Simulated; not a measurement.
# Density of states of amorphous 50HfO₂-50SiO₂ (mol %) by PBEsol, PBE, r²SCAN and HSE06

Amorphous 50HfO₂-50SiO₂ (mol %). The cell has 84 atoms. It was melted and quenched with a classical force field, with Zr in place of Hf, then relaxed with PBE. The same atoms were then run with PBEsol, PBE, r²SCAN and HSE06, each at the Γ point alone. Each curve has its zero at its own highest filled level.

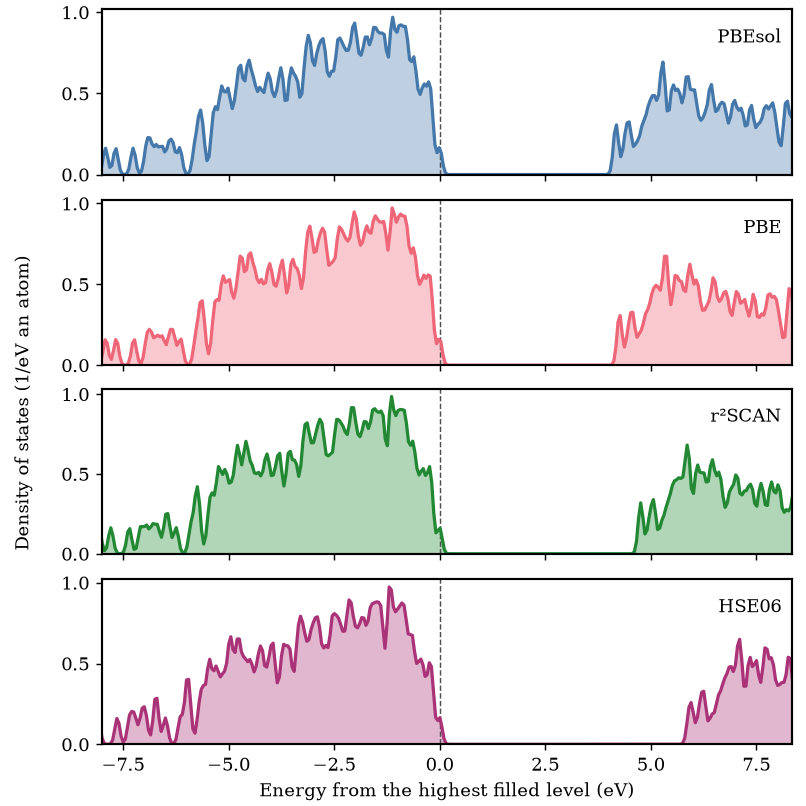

| functional | gap (eV) |
| --- | --- |
| PBEsol | 4.16 |
| PBE | 4.25 |
| r²SCAN | 4.75 |
| HSE06 | 5.90 |

From PBEsol to HSE06 the gap grows by 1.74 eV, from 4.16 to 5.90 eV. Spin–orbit coupling is left out.

Unless a measurement is named, the values are calculated.

Wall times of the underlying runs (SCF and DOS, HfSiO4, 84 atoms, k-mesh 1×1×1), all on 4 threads of Arm Neoverse V1, shared host:

| level | cutoff | wall time |
| --- | --- | --- |
| PBE | 420 eV | 29 s |
| HSE06 | 420 eV | 8.6 min |
| r2SCAN | 500 eV | 63 s |
| PBEsol | 420 eV | 36 s |
